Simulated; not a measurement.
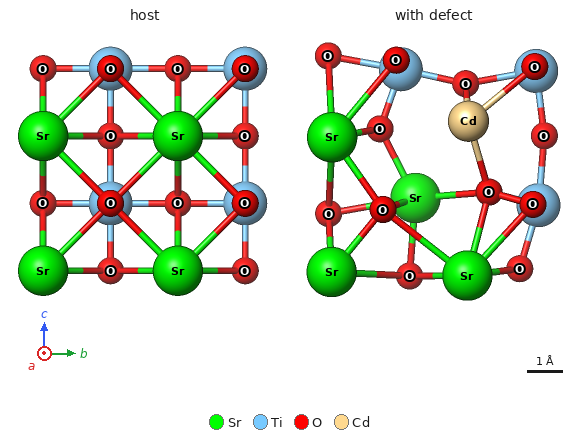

Left: perfect SrTiO3. Right: the same region with a pair of point defects, after relaxing the atoms in a supercell of 40 sites. The picture is a ball-and-stick view of the atoms within 4.6 Å of one point, in a slice 5.0 Å thick across the line of sight, seen along the a axis.

Computed with DFT, PBEsol, PAW, plane waves. Settings: plane-wave cutoff 420 eV; k-point mesh 1 × 1 × 1; mesh shifted by (0.25, 0.25, 0.25); no spin polarisation. Fermi-Dirac smearing of 0.01 eV. The axes drawn are those of the host's conventional cell.

What kind of defect was made?

Answer. A strontium atom is replaced by cadmium and a titanium atom is replaced by strontium, the two sites 3.4 Å apart.

The charge state of the cell is 0.

What does the relaxation do around it?

Answer. In the host the Sr atom has 12 O at 2.75 Å; the Cd atom ends with 6 O at 2.27 to 2.49 Å. In the host the Ti atom has 6 O at 1.95 Å; the Sr atom ends with 6 O at 2.24 to 2.57 Å. Of the host's atoms, an oxygen atom moves furthest from its site, by 1.51 Å. The Cd atom itself moves 0.47 Å from where it was put. The Sr atom itself moves 0.50 Å from where it was put.

Limits of the set-up: the periodic images lie only 7.8 Å apart, so the values are limited by the cell's size.

A run of the PBEsol relaxation behind this (40 atoms in its input) needed 1.8 min (wall time) on 7 threads of Arm Neoverse V2. Command: `dft run in.yaml --threads 7 --pin off --max-ram 13300MiB --runs-dir r --events-out ev --progress --plain`. The machine was shared, so the time is rough. The program was a development build.
